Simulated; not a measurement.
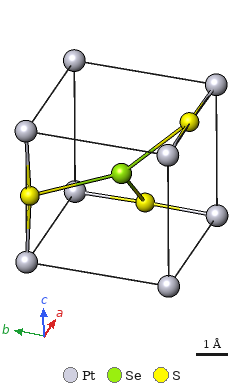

This is the input geometry for a relaxation of solid PtSeS3 (a generated structure, set up in R32) (coarse preliminary run). Style: ball-and-stick. Shown: the cell of the calculation, from a free direction.

Method: DFT PBE, scalar-relativistic, plane waves, PAW.

The input:
```yaml
crystal:
  lattice:
    - [3.51981396, 2.03216554, 2.89764972]
    - [-3.51981396, 2.03216554, 2.89764972]
    - [0.0, -4.06433107, 2.89764972]
  atoms:
    - { symbol: Pt, position: [0.0, 0.0, 0.0] }
    - { symbol: Se, position: [0.5, 0.5, 0.5] }
    - { symbol: S, position: [0.5, 0.01860029, 0.98139971] }
    - { symbol: S, position: [0.01860029, 0.98139971, 0.5] }
    - { symbol: S, position: [0.98139971, 0.5, 0.01860029] }
basis:
  ecutwfc: 420
kpoints:
  mp_grid: { grid: [3, 3, 3] }
hamiltonian:
  xc: pbe
scf:
  occupations: { method: gaussian, width: 0.1 }
  lower_state_search: "off"
output:
  forces: true
  stress: true
  eigenvalues: true
relax:
  adjacent_minimum: "off"
  f_tol: 0.04
  max_steps: 70
  cell: { stress_tol: 0.4 }
```

Launched with:
```bash
dft run input.yaml --threads 1 --pin off --max-ram 2560MiB --backend cpu --events-out ev --progress --plain --runs-dir out
```

Where does the relaxation end?

Answer. Over 9 accepted moves (10 points after the start) the energy falls by 474 meV per atom. The largest force component goes from 0.26 to 0.0051 eV/Å. Pressure: −10.05 GPa at the start and 0.12 GPa at the end. At 1 point the geometry stayed and the basis and grid were re-selected for the new cell (energy shift of 0.3 meV per atom at most each time). The largest moves relative to the cell, 0.48 Å, are those of S3, S4 and S5. S4 goes along [1 −1 0]. Pt and Se stay in place. The volume changes by −17.1 %, with a = b = c 4.992 → 4.785 Å (−4.1 %), α 89.7° → 77.8°, β 89.7° → 77.8°, γ 89.7° → 77.8°. Near-neighbour distances that change, for instance: Se2–S3 3.389 → 2.416 Å, Se2–S3 (another image) 3.542 → 3.770 Å, Se2–S3 (another image) 3.651 → 3.593 Å, Pt1–S3 2.499 → 2.464 Å. Bond angles that change, for instance: S3–Pt1–S4 94.6° → 121.3°, S3–Pt1–S3 174.0° → 152.4°, Pt1–S5–Pt1 174.0° → 152.4°. The space group stays R32 (No. 155). Cost: 36 s on 1 thread of Arm Neoverse V1 (shared host), peak memory 0.35 GiB.

Final geometry:

```xyz
5
Lattice="3.0049 1.7349 3.2955 -3.0049 1.7349 3.2955 0.0000 -3.4697 3.2955" Properties=species:S:1:pos:R:3 pbc="T T T"
Pt    0.0000    3.4697    6.5911
Se    0.0000    0.0000    4.9433
S     1.2082   -2.0926    4.9433
S    -2.4163    0.0000    4.9433
S     1.2082    2.0926    4.9433
```

The end point in the same view:

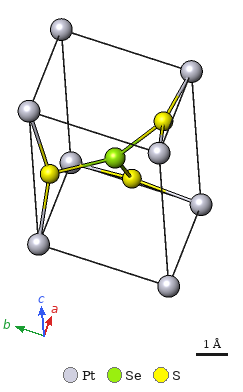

Limits of the set-up: the k-point mesh may be coarse for a cell with partly filled bands.
